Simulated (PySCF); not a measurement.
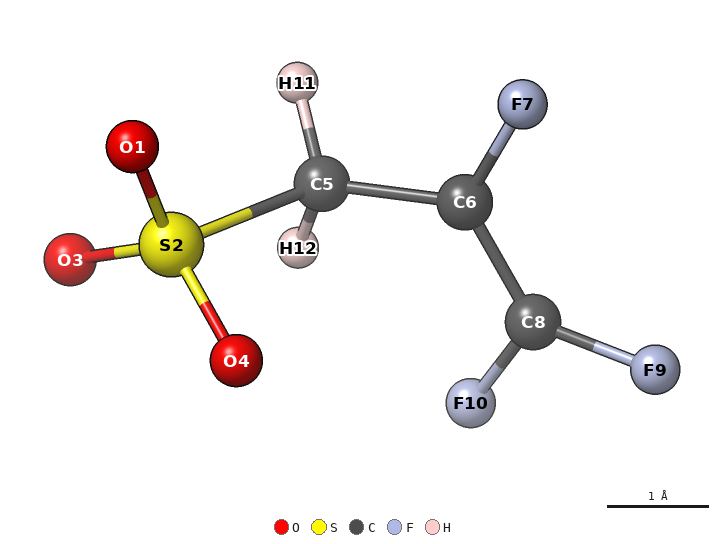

Orthographic view. Distant atoms are faded towards the background colour. Charge −1, singlet. Geometry: a frame of a GFN2-xTB molecular-dynamics simulation, not a minimum.

Write a Z-matrix (Å, degrees) in the order of the atom numbers, with these reference atoms: 2 to 1; 3 to 2, 1; 4 to 2, 1, 3; 5 to 2, 4, 1; 6 to 5, 2, 4; 7 to 6, 5, 2; 8 to 6, 7, 5; 9 to 8, 6, 7; 10 to 8, 9, 6; 11 to 5, 6, 7; 12 to 5, 11, 6.

```
O  
S    1   1.468
O    2   1.486   1   113.7
O    2   1.454   1   110.3   3  -140.8
C    2   1.940   4    97.9   1   117.9
C    5   1.480   2   123.8   4   -30.6
F    6   1.310   5   117.3   2   -92.3
C    6   1.399   7   121.6   5  -177.3
F    8   1.346   6   132.9   7     5.1
F    8   1.356   9   111.9   6   173.5
H    5   1.077   6   114.0   7    39.0
H    5   1.067  11   106.3   6  -121.1
```

The PBE0/pcSseg-1 NMR shielding run behind this (12 atoms in its input) took 39 s of wall time on one thread of Arm Neoverse N1, with a peak memory of 0.89 GiB. The host was shared with other jobs.
